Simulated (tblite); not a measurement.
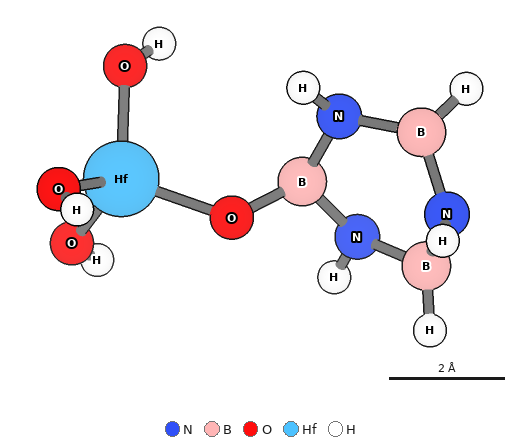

The input geometry (ball-and-stick view, seen at a tilt). Sticks mark near contacts. Bond lengths as drawn: B–H 1.14 to 1.15 Å, B–N 1.51 to 1.58 Å, B–O 1.50 Å, Hf–O 2.07 to 2.08 Å, H–N 1.02 to 1.05 Å and H–O 0.95 to 0.98 Å.

**Geometry relaxation of HfB3N3H8O4**

- system: HfB3N3H8O4, SMILES [OH][Hf]([OH])([OH])[O]B1NBNBN1
- method: GFN2-xTB geometry optimisation, gas phase (tblite 0.8.0)

Input file:
```
{"job": {"kind": "relax", "xc": "GFN2-xTB", "basis": "xTB"}, "charge": 0, "multiplicity": 1}
N      0.279279    -0.853890    -0.628755
B     -0.139140    -2.274624    -1.092601
N     -1.615849    -2.563696    -1.217684
B     -2.481204    -1.469001    -1.891622
N     -1.851413    -0.022901    -1.870694
B     -0.793163     0.231943    -0.788945
O     -1.301065     0.894197     0.461214
Hf    -0.434078     2.562464     1.350861
O     -1.472956     4.251777     0.761630
O     -0.506533     2.361552     3.412091
O      1.528229     2.717003     0.726362
H      0.840289    -0.809716     0.256292
H      0.542254    -2.736566    -1.899249
H     -2.070302    -3.027079    -0.429687
H     -3.611586    -1.522131    -1.745715
H     -2.518096     0.721721    -2.058745
H     -1.806833     4.432478    -0.142177
H     -0.895138     1.630953     3.883644
H      1.859415     2.616059    -0.176667
```

The first line tells a small driver script what to run in tblite; the rest is the geometry in Å.

Hardware: 1 CPU thread, shared host.

Command:
```bash
OMP_NUM_THREADS=1 python <driver script> task.json out
```

The program's output:
```
step      E/eV     max force
  0    -938.79330    4.803
  1    -939.72709    2.788
  2    -940.88255    3.293
  3    -941.22701    2.188
  4    -941.57280    1.733
  5    -941.68704    1.162
  6    -941.88427    1.057
  7    -941.99132    1.250
  8    -942.11543    0.982
  9    -942.20821    0.846
 10    -942.33184    1.068
 11    -942.48955    1.357
 12    -942.65209    1.641
 13    -942.83526    0.935
 14    -942.92640    1.397
 15    -943.00071    0.783
 16    -943.05954    0.740
 17    -943.11682    0.592
 18    -943.16788    0.748
 19    -943.20962    0.671
 20    -943.25441    0.482
 21    -943.29050    0.419
 22    -943.32186    0.404
 23    -943.34512    0.400
 24    -943.36114    0.308
 25    -943.37241    0.265
 26    -943.38474    0.328
 27    -943.39966    0.384
 28    -943.41284    0.288
 29    -943.42128    0.185
 30    -943.42612    0.153
 31    -943.43025    0.181
 32    -943.43594    0.195
 33    -943.44364    0.232
 34    -943.45157    0.208
 35    -943.45931    0.219
 36    -943.46874    0.247
 37    -943.48132    0.370
 38    -943.49500    0.377
 39    -943.50804    0.274
 40    -943.51522    0.704
 41    -943.52612    0.384
 42    -943.53797    0.299
 43    -943.55144    0.700
 44    -943.55854    0.267
 45    -943.56538    0.209
 46    -943.57348    0.588
 47    -943.58155    0.172
 48    -943.59175    0.278
 49    -943.61252    0.612
 50    -943.62425    0.299
 51    -943.63533    0.287
 52    -943.64266    1.500
 53    -943.66895    0.366
 54    -943.68277    0.306
 55    -943.71633    1.014
 56    -943.73394    0.387
 57    -943.75161    0.327
 58    -943.76925    0.327
 59    -943.78256    0.315
 60    -943.79463    0.329
 61    -943.80882    0.356
 62    -943.81845    0.513
 63    -943.83757    0.408
 64    -943.85839    0.341
 65    -943.87531    0.286
 66    -943.88756    0.374
 67    -943.91077    0.500
 68    -943.93701    0.648
 69    -943.96947    0.550
 70    -943.94733    1.821
 71    -944.00258    0.339
 72    -944.01602    0.242
 73    -944.05929    0.379
 74    -944.07521    0.340
 75    -944.10122    0.330
 76    -944.11847    0.578
 77    -944.13559    0.486
 78    -944.15661    0.270
 79    -944.17711    0.364
 80    -944.18625    0.302
 81    -944.19838    0.209
 82    -944.21009    0.279
 83    -944.22046    0.264
 84    -944.22855    0.165
 85    -944.23490    0.140
 86    -944.23954    0.160
 87    -944.24248    0.146
 88    -944.24418    0.090
 89    -944.24566    0.098
 90    -944.24750    0.129
 91    -944.24922    0.141
 92    -944.25068    0.112
 93    -944.25181    0.126
 94    -944.25278    0.079
 95    -944.25369    0.076
 96    -944.25460    0.076
 97    -944.25549    0.075
 98    -944.25650    0.090
 99    -944.25765    0.075
100    -944.25879    0.072
101    -944.25977    0.092
102    -944.26074    0.104
103    -944.26189    0.115
104    -944.26345    0.104
105    -944.26543    0.163
106    -944.26803    0.121
107    -944.27080    0.262
108    -944.27500    0.187
109    -944.27865    0.153
110    -944.28158    0.106
111    -944.28223    0.321
112    -944.28392    0.073
113    -944.28456    0.070
114    -944.28580    0.082
115    -944.28657    0.103
116    -944.28778    0.093
117    -944.28859    0.069
118    -944.28928    0.067
119    -944.28999    0.100
120    -944.29101    0.126
121    -944.29226    0.112
122    -944.29342    0.119
123    -944.29467    0.111
124    -944.29593    0.116
125    -944.29784    0.094
126    -944.29873    0.078
127    -944.29963    0.058
128    -944.30004    0.055
129    -944.30044    0.049
130    -944.30080    0.054
131    -944.30114    0.047
132    -944.30147    0.049
133    -944.30189    0.067
134    -944.30234    0.063
135    -944.30274    0.047
136    -944.30307    0.044
137    -944.30336    0.048
138    -944.30367    0.045
139    -944.30397    0.032
140    -944.30422    0.037
141    -944.30446    0.041
142    -944.30469    0.038
143    -944.30492    0.035
144    -944.30510    0.030
145    -944.30526    0.031
146    -944.30541    0.029
147    -944.30560    0.034
148    -944.30588    0.038
149    -944.30620    0.034
150    -944.30647    0.038
151    -944.30665    0.031
152    -944.30675    0.028
153    -944.30684    0.025
154    -944.30694    0.023
155    -944.30707    0.023
156    -944.30722    0.026
157    -944.30737    0.026
158    -944.30750    0.024
159    -944.30761    0.025
160    -944.30775    0.028
161    -944.30794    0.028
162    -944.30817    0.026
163    -944.30842    0.028
164    -944.30866    0.039
165    -944.30896    0.044
166    -944.30931    0.042
167    -944.30965    0.034
168    -944.30989    0.028
169    -944.31006    0.029
170    -944.31020    0.029
171    -944.31036    0.024
172    -944.31052    0.028
173    -944.31063    0.027
174    -944.31072    0.024
175    -944.31081    0.023
176    -944.31093    0.033
177    -944.31104    0.028
178    -944.31111    0.023
179    -944.31116    0.027
180    -944.31119    0.030
181    -944.31123    0.028
182    -944.31126    0.020
183    -944.31129    0.013
184    -944.31132    0.014
185    -944.31136    0.019
186    -944.31139    0.019
187    -944.31142    0.012
188    -944.31145    0.013
189    -944.31149    0.015
190    -944.31154    0.020
191    -944.31159    0.021
192    -944.31162    0.012
193    -944.31164    0.008
194    -944.31166    0.009
195    -944.31167    0.012
196    -944.31169    0.010
197    -944.31170    0.008
198    -944.31171    0.008
```

Trajectory as extended XYZ (Å, eV, eV/Å), 5 of the 26 frames kept, from step=0 to step=198:
```
19
Properties=species:S:1:pos:R:3:forces:R:3 step=0 energy=-938.79330
N     0.2793   -0.8539   -0.6288   -1.8040  -0.1320   0.4490
B    -0.1391   -2.2746   -1.0926   -1.4180   2.6310  -0.6020
N    -1.6158   -2.5637   -1.2177   -0.1080   2.1820  -0.6590
B    -2.4812   -1.4690   -1.8916    3.5210   1.2950   2.9990
N    -1.8514   -0.0229   -1.8707    0.3850  -2.0580   1.0960
B    -0.7932    0.2319   -0.7889   -1.9430  -1.9900   1.9590
O    -1.3011    0.8942    0.4612    2.1330   0.6370  -2.1880
Hf   -0.4341    2.5625    1.3509   -0.0620  -0.2670  -0.1620
O    -1.4730    4.2518    0.7616    0.4090  -0.8750  -0.3490
O    -0.5065    2.3616    3.4121    0.2380   0.4700  -1.4280
O     1.5282    2.7170    0.7264   -1.1280  -0.1420   0.1460
H     0.8403   -0.8097    0.2563   -0.5910   0.0840  -1.3550
H     0.5423   -2.7366   -1.8992    0.6310  -0.7600   0.3800
H    -2.0703   -3.0271   -0.4297    0.1560   0.0760  -0.8110
H    -3.6116   -1.5221   -1.7457   -0.6000  -0.2400  -0.6480
H    -2.5181    0.7217   -2.0587    0.2930  -0.2950   0.1460
H    -1.8068    4.4325   -0.1422    0.2940  -0.2450   0.7040
H    -0.8951    1.6310    3.8836   -0.2200  -0.3780   0.1240
H     1.8594    2.6161   -0.1767   -0.1840   0.0040   0.2000
19
Properties=species:S:1:pos:R:3:forces:R:3 step=48 energy=-943.59175
N    -0.1158   -0.7350   -0.3048    0.0270   0.0960   0.0370
B    -0.2798   -2.0603   -0.7676   -0.0580   0.0600  -0.0380
N    -1.4969   -2.3579   -1.4346    0.0300   0.0000   0.0980
B    -2.5570   -1.4306   -1.6095    0.0740  -0.0630  -0.0580
N    -2.3526   -0.1319   -1.0963    0.0300   0.0500  -0.0790
B    -1.1046    0.2830   -0.5303    0.0300  -0.0280  -0.0780
O    -0.8453    1.5967   -0.3393   -0.0630   0.1000  -0.0670
Hf   -0.1908    2.5019    1.1448   -0.0070  -0.1330   0.0970
O    -1.1547    4.0984    0.8590    0.0770  -0.0460   0.1270
O    -0.4481    1.6105    2.7965    0.0670   0.0240  -0.2690
O     1.6116    2.7973    0.7014    0.0680   0.0010   0.1240
H     0.7613   -0.4571    0.1181    0.0010   0.0690   0.0430
H     0.5637   -2.8655   -0.6496    0.0040  -0.0120   0.0390
H    -1.5991   -3.2902   -1.7975   -0.1080  -0.0970  -0.0680
H    -3.5329   -1.7043   -2.1974   -0.0480  -0.0640   0.0540
H    -3.0467    0.5887   -1.2328    0.0080  -0.0830  -0.0180
H    -1.4589    4.1150   -0.0570    0.0260   0.0060   0.0900
H    -1.0428    1.7330    3.5377   -0.0860   0.1100   0.0630
H     1.8416    2.8489   -0.2313   -0.0730   0.0100  -0.1000
19
Properties=species:S:1:pos:R:3:forces:R:3 step=96 energy=-944.25460
N    -0.2963   -0.2213   -0.3763   -0.0040  -0.0330   0.0150
B    -0.2828   -1.6419   -0.4471    0.0070  -0.0020  -0.0030
N    -1.4092   -2.2679   -1.0352   -0.0160  -0.0040   0.0120
B    -2.4943   -1.5553   -1.6073   -0.0400  -0.0060   0.0170
N    -2.4715   -0.1456   -1.5158    0.0080   0.0170  -0.0310
B    -1.4190    0.5791   -0.8802    0.0590  -0.0090  -0.0230
O    -1.4077    1.9102   -0.6893    0.0230   0.0240  -0.0070
Hf   -0.2194    1.9728    0.7812    0.0010   0.0240  -0.0040
O    -0.4207    3.7503    1.3825   -0.0090  -0.0050   0.0010
O    -0.7281    1.0315    2.3236    0.0000  -0.0480  -0.0380
O     1.5711    2.0536    0.2094   -0.0170   0.0130  -0.0300
H     0.5826    0.2509   -0.1650    0.0090  -0.0380  -0.0140
H     0.6316   -2.2682   -0.0624   -0.0080   0.0150  -0.0050
H    -1.4334   -3.2752   -1.0791    0.0280   0.0100   0.0040
H    -3.3788   -2.1069   -2.1407   -0.0200  -0.0290  -0.0020
H    -3.2292    0.3889   -1.9100   -0.0290   0.0100   0.0240
H    -1.0983    4.1852    0.8492   -0.0210   0.0110  -0.0030
H    -0.8489    1.5444    3.1292    0.0140   0.0370   0.0160
H     1.9047    2.9561    0.1429    0.0160   0.0120   0.0730
19
Properties=species:S:1:pos:R:3:forces:R:3 step=152 energy=-944.30675
N    -0.2065   -0.1717   -0.5913    0.0000  -0.0080  -0.0030
B    -0.2406   -1.5919   -0.5096    0.0030  -0.0070  -0.0020
N    -1.4387   -2.2284   -0.9161    0.0060   0.0010   0.0090
B    -2.5637   -1.5401   -1.4424    0.0030  -0.0040   0.0050
N    -2.4855   -0.1309   -1.5285    0.0070  -0.0090  -0.0050
B    -1.3514    0.6135   -1.0808   -0.0010   0.0050   0.0010
O    -1.2849    1.9511   -0.9834   -0.0050   0.0100  -0.0100
Hf   -0.2575    1.9480    0.6152    0.0040   0.0050   0.0170
O    -0.5824    3.6828    1.2903   -0.0040   0.0050   0.0030
O    -0.7568    0.9643    2.1305   -0.0040   0.0080  -0.0010
O     1.6087    2.0746    0.4733   -0.0020   0.0050   0.0000
H     0.6945    0.2990   -0.5021   -0.0110   0.0170  -0.0010
H     0.6906   -2.2047   -0.1464   -0.0070  -0.0160  -0.0110
H    -1.4927   -3.2330   -0.8473    0.0070   0.0060   0.0060
H    -3.5201   -2.1158   -1.7991   -0.0010   0.0040   0.0030
H    -3.2725    0.3887   -1.8849    0.0050   0.0000   0.0100
H    -1.2396    4.1169    0.7305    0.0100   0.0020   0.0060
H    -0.6672    1.4647    2.9500   -0.0150  -0.0110  -0.0210
H     1.9185    2.8536    0.9515    0.0030  -0.0120  -0.0060
19
Properties=species:S:1:pos:R:3:forces:R:3 step=198 energy=-944.31171
N    -0.1650   -0.1464   -0.6604   -0.0010   0.0010  -0.0010
B    -0.1907   -1.5653   -0.5555    0.0010   0.0010  -0.0020
N    -1.4095   -2.2072   -0.8828   -0.0010  -0.0020  -0.0010
B    -2.5619   -1.5280   -1.3586    0.0020   0.0050  -0.0010
N    -2.4856   -0.1216   -1.4875    0.0010   0.0060   0.0050
B    -1.3326    0.6309   -1.1083    0.0020  -0.0010  -0.0010
O    -1.2612    1.9700   -1.0198    0.0000  -0.0030  -0.0010
Hf   -0.2583    1.9310    0.5975   -0.0020  -0.0010  -0.0010
O    -0.5670    3.6544    1.3101    0.0010   0.0030   0.0020
O    -0.8847    0.9247    2.0497    0.0000   0.0030   0.0010
O     1.6138    2.0269    0.5030    0.0000  -0.0020  -0.0020
H     0.7334    0.3350   -0.6186   -0.0010   0.0010   0.0000
H     0.7589   -2.1757   -0.2389    0.0000  -0.0030   0.0000
H    -1.4598   -3.2097   -0.7881   -0.0010  -0.0040   0.0020
H    -3.5401   -2.1077   -1.6426    0.0040   0.0010  -0.0010
H    -3.2920    0.3917   -1.8075   -0.0010  -0.0030   0.0010
H    -1.1645    4.1378    0.7247   -0.0030  -0.0010   0.0000
H    -0.9241    1.4305    2.8694    0.0000   0.0000  -0.0010
H     1.9430    2.7692    1.0237   -0.0010  -0.0020   0.0000
```

Key numbers:

```json
{"quantity": "outcome", "value": "converged"}
{"quantity": "total energy", "value": "−944.3117 eV"}
{"quantity": "wall time", "value": "10 s"}
{"quantity": "peak memory", "value": "0.18 GiB"}
```

Hardware: one thread of Intel Xeon Platinum 8175M. The machine was shared with other jobs.
